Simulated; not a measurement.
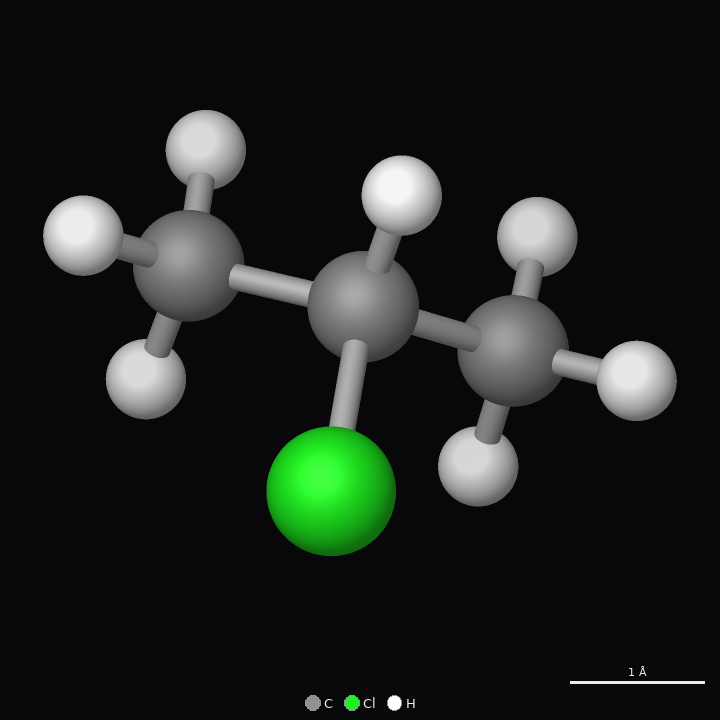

Starting geometry of the run.

Input file:

```yaml
crystal:
  periodic: [false, false, false]
  atoms:
    - {symbol: C, position_ang: [-0.488195, 0.965337, -0.691949]}
    - {symbol: C, position_ang: [-0.009921, -0.430331, -0.367499]}
    - {symbol: C, position_ang: [0.650753, -0.535629, 0.986875]}
    - {symbol: Cl, position_ang: [-1.407555, -1.568605, -0.436956]}
    - {symbol: H, position_ang: [-0.967017, 1.002384, -1.670741]}
    - {symbol: H, position_ang: [-1.204595, 1.309900, 0.056778]}
    - {symbol: H, position_ang: [0.363142, 1.652230, -0.695854]}
    - {symbol: H, position_ang: [0.666090, -0.788054, -1.145958]}
    - {symbol: H, position_ang: [1.526280, 0.119385, 1.018851]}
    - {symbol: H, position_ang: [-0.038462, -0.227132, 1.775769]}
    - {symbol: H, position_ang: [0.974782, -1.556387, 1.191184]}
basis:
  gaussian: {orbitals: "6-31G*"}
hamiltonian: {xc: {name: r2SCAN}}
md: {timestep: 0.5 fs, n_steps: 50, ensemble: nve, temperature: 500, initial_velocities: maxwell_boltzmann, seed: 892}
```

Command:

```sh
dft run in.yaml --threads 2 --pin off --events-out ev --progress --plain --max-ram 4352MiB
```

Result (its end):

```
mean field -15744.54916486 eV, -578.6015097699 hartree, gradient 2.6e-5 eV, S^2 0.000000; 0 other end points of the search recorded, 0 dependent functions left out
the calculation of the forces begins
reference -15744.54917190 eV, -578.6015100285 hartree; 21, 21 occupied and 57, 57 virtual orbitals, 1040 factors
1040 factors; their error is unknown
mean field -15744.54916486 eV, -578.6015097699 hartree, gradient 2.7e-5 eV, S^2 0.000000; 1 other end points of the search recorded, 0 dependent functions left out
the calculation of the forces begins
reference -15744.54917190 eV, -578.6015100285 hartree; 21, 21 occupied and 57, 57 virtual orbitals, 1040 factors
md step    50: t =    25.00 fs  T =   244.7 K  F+E_penalty+E_count = -15744.54916486 eV  E_kin = 0.284722 eV  conserved = -15744.26444280 eV  (47 SCF iters)
Total energy: -15744.54917190 eV, -578.6015100285 hartree
Atom 0 at    -0.528079     0.947974    -0.711722 Å, force    -0.191022     1.437410    -0.785265 eV/Å
Atom 1 at     0.006683    -0.403846    -0.352809 Å, force    -0.626602     0.281474     2.303032 eV/Å
Atom 2 at     0.725008    -0.525661     1.044405 Å, force    -0.310524    -1.558452     0.359430 eV/Å
Atom 3 at    -1.427962    -1.571402    -0.458915 Å, force     0.344066     0.027684     0.250106 eV/Å
Atom 4 at    -1.009132     0.924158    -1.728546 Å, force     0.609723     0.089553     0.720455 eV/Å
Atom 5 at    -1.297979     1.356748    -0.039763 Å, force     0.099555    -0.480414     0.200875 eV/Å
Atom 6 at     0.289504     1.713975    -0.694106 Å, force    -0.324933    -0.553190    -0.245175 eV/Å
Atom 7 at     0.659012    -0.745853    -1.101833 Å, force     1.034477    -0.589468    -1.139048 eV/Å
Atom 8 at     1.762907    -0.122071     1.072641 Å, force    -0.648581     0.218384    -0.424474 eV/Å
Atom 9 at     0.149927    -0.095553     1.918911 Å, force     0.364024    -0.351947    -1.071699 eV/Å
Atom 10 at     0.876255    -1.648187     1.250061 Å, force    -0.350184     1.478966    -0.168238 eV/Å
Dipole moment:     0.385203     0.328608     0.047976 e Å
```

Self-consistency was reached.

Time and hardware: a run of the calculation behind this (11 atoms in its input) took 2.5 min (wall time) on 2 threads of Arm Neoverse V1. The host was shared with other jobs. The program was a development build.
